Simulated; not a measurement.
GeClF: single-point calculation

System: GeClF.
Method: SVWN5/def2-SVP, RKS.

The geometry was optimised with r2SCAN/def2-SVP.

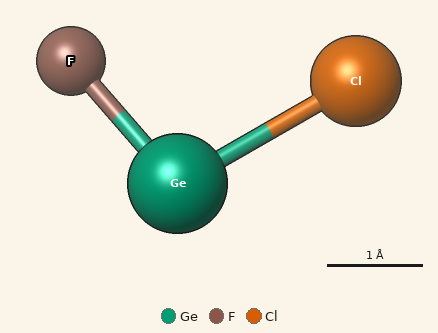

*The input geometry (ball-and-stick view, seen at a tilt). Sticks mark near contacts.*

Bond lengths as drawn: Cl–Ge 2.20 Å and F–Ge 1.75 Å.

### The input
```yaml
basis:
  gaussian:
    orbitals: def2-SVP
crystal:
  periodic: [false, false, false]
  atoms:
    - {symbol: Ge, position_ang: [0.004851, 0.049206, -0.865507]}
    - {symbol: F, position_ang: [-1.720471, -0.254646, -0.900179]}
    - {symbol: Cl, position_ang: [-0.052180, 2.219740, -0.540114]}
hamiltonian:
  xc: {name: SVWN5}
```

Machine: 1 thread of Arm Neoverse V1, 24 GiB of memory available, shared host.

Command:
```bash
dft run molecule.yaml --threads 1 --pin off --max-ram 3480MiB --events-out events.jsonl --progress --plain --runs-dir runs
```

### Output
```
Functional definition: SVWN5
  name "SVWN5"
  exchange = slater_x
  correlation = vwn5_c
694 factors; their error is unknown
mean field evaluation 1: about -71601.2642 eV, gradient 3.9e1 eV
mean field evaluation 2: about -71563.4495 eV, gradient 1.5e2 eV
mean field evaluation 4: about -71603.3337 eV, gradient 1.1e1 eV
mean field evaluation 8: about -71603.6606 eV, gradient 1.1e-1 eV
mean field evaluation 16: about -71603.6054 eV, gradient 8.2e-5 eV
mean field -71603.60539603 eV, -2631.3839636372 hartree, gradient 8.2e-5 eV, S^2 0.000000; 0 other end points of the search recorded, 0 dependent functions left out
reference -71603.60541867 eV, -2631.3839644692 hartree; 29, 29 occupied and 35, 35 virtual orbitals, 694 factors
Total energy: -71603.60541867 eV, -2631.3839644692 hartree
```

### Summary

| quantity | value |
| --- | --- |
| outcome | converged |
| total energy | −2631.383964 hartree |
| basis functions | 64 |
| SCF solution under orbital rotations | stable |
| wall time | 0.64 s |
| peak memory | 0.088 GiB |
